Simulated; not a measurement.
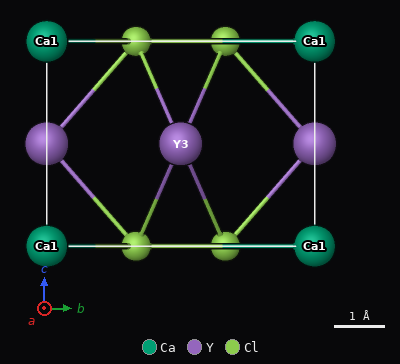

Solid CaY3Cl2 (a generated structure, set up in P6/mmm) (coarse preliminary run), before the relaxation. Style: ball-and-stick. Shown: the cell of the calculation, along the a axis.

Level of theory: DFT PBE, scalar-relativistic, plane waves, PAW.

The input:
```yaml
crystal:
  lattice:
    - [6.28904264, 0.0, 0.0]
    - [-3.14452132, 5.4464707, 0.0]
    - [0.0, 0.0, 4.16389457]
  atoms:
    - { symbol: Ca, position: [0.0, 0.0, 0.0] }
    - { symbol: "Y", position: [0.5, 0.0, 0.5] }
    - { symbol: "Y", position: [0.0, 0.5, 0.5] }
    - { symbol: "Y", position: [0.5, 0.5, 0.5] }
    - { symbol: Cl, position: [0.66666667, 0.33333333, 0.0] }
    - { symbol: Cl, position: [0.33333333, 0.66666667, 0.0] }
basis:
  ecutwfc: 420
kpoints:
  mp_grid: { grid: [3, 3, 4] }
hamiltonian:
  xc: pbe
scf:
  occupations: { method: gaussian, width: 0.1 }
  lower_state_search: "off"
output:
  forces: true
  stress: true
  eigenvalues: true
relax:
  adjacent_minimum: "off"
  f_tol: 0.04
  max_steps: 70
  cell: { stress_tol: 0.4 }
```

Launched with:
```bash
dft run input.yaml --threads 1 --pin off --max-ram 2048MiB --backend cpu --events-out ev --progress --plain --runs-dir out
```

### Where does the relaxation end?

The atoms keep their places relative to the cell (all moves are under 0.005 Å). The volume changes by +17.2 %, with a = b 6.289 → 7.194 Å (+14.4 %), c 4.164 → 3.728 Å (−10.5 %). Near-neighbour distances that change, for instance: Ca1–Cl5 3.631 → 4.153 Å, Y2–Y3 3.145 → 3.597 Å, Y2–Cl5 2.762 → 2.791 Å. Bond angles that change, for instance: Y2–Cl5–Y2 97.8° → 83.8°, Cl5–Y4–Cl5 97.8° → 83.8°, Cl5–Y4–Cl6 82.2° → 96.2°. The space group stays P6/mmm (No. 191). Over 5 accepted moves (6 points after the start) the energy falls by 1.262 eV per cell of the calculation. All forces vanish by symmetry, so only the cell relaxes. The pressure goes from 9.25 to 0.18 GPa. The SCF was repeated once at an unchanged geometry on a basis and grid sized afresh for the cell, which shifted the energy by 6.2 meV per cell of the calculation at most.

Final geometry:

```xyz
6
Lattice="7.1936 0.0000 0.0000 -3.5968 6.2298 0.0000 0.0000 0.0000 3.7285" Properties=species:S:1:pos:R:3 pbc="T T T"
Ca    3.5968    6.2298    3.7285
Y     0.0000    6.2298    1.8642
Y     5.3952    3.1149    1.8642
Y     1.7984    3.1149    1.8642
Cl    3.5968    2.0766    3.7285
Cl    0.0000    4.1532    3.7285
```

The end point in the same view:

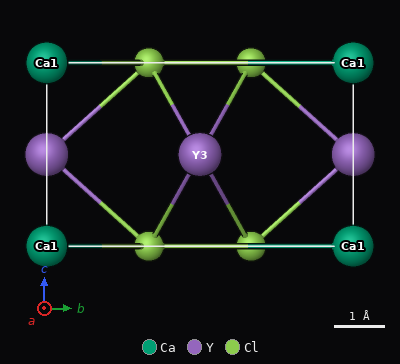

Limits of the set-up: the k-point mesh may be coarse for a cell with partly filled bands.

Time and hardware: the PBE cell relaxation behind this (6 atoms in its input) took 24 s of wall time on one thread of Arm Neoverse V1, with a peak memory of 0.4 GiB. The host was shared, and the program was a development build.
